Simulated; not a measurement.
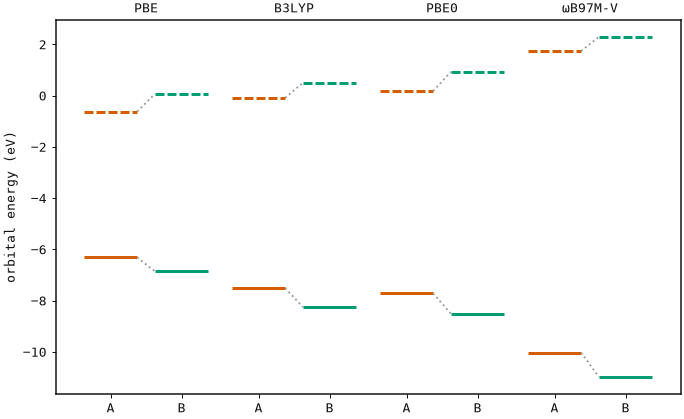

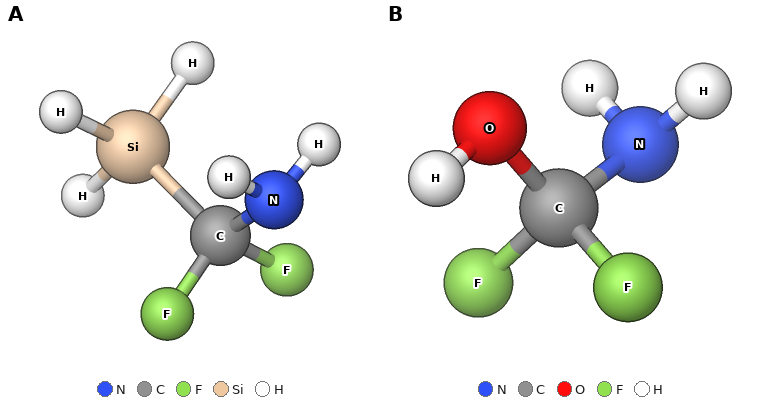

One change: A, CH₅F₂NSi (SMILES NC(F)(F)[SiH3]), becomes B, CH₃F₂NO (SMILES NC(O)(F)F). SiH₃ on C is replaced by OH. HOMO (solid) and LUMO (dashed) computed in def2-TZVPP at PBE0-D4/def2-TZVP geometries, both minima by their frequencies, gas phase. Empty levels above zero depend strongly on the basis.

**What does the change do to HOMO and LUMO?**

PBE: the HOMO falls by 0.55 eV, the LUMO rises by 0.69 eV, and the separation goes from 5.70 to 6.93 eV. B3LYP: the HOMO falls by 0.74 eV, the LUMO rises by 0.59 eV, and the separation goes from 7.43 to 8.76 eV. PBE0: the HOMO falls by 0.79 eV, the LUMO rises by 0.75 eV, and the separation goes from 7.90 to 9.44 eV. ωB97M-V: the HOMO falls by 0.95 eV, the LUMO rises by 0.55 eV, and the separation goes from 11.77 to 13.28 eV.

**Do the functionals agree on the effect?**

They agree on the direction for both levels; the HOMO shift lies between −0.95 and −0.55 eV and the LUMO shift between 0.55 and 0.75 eV, while the separations themselves differ by up to 6.3 eV between functionals.
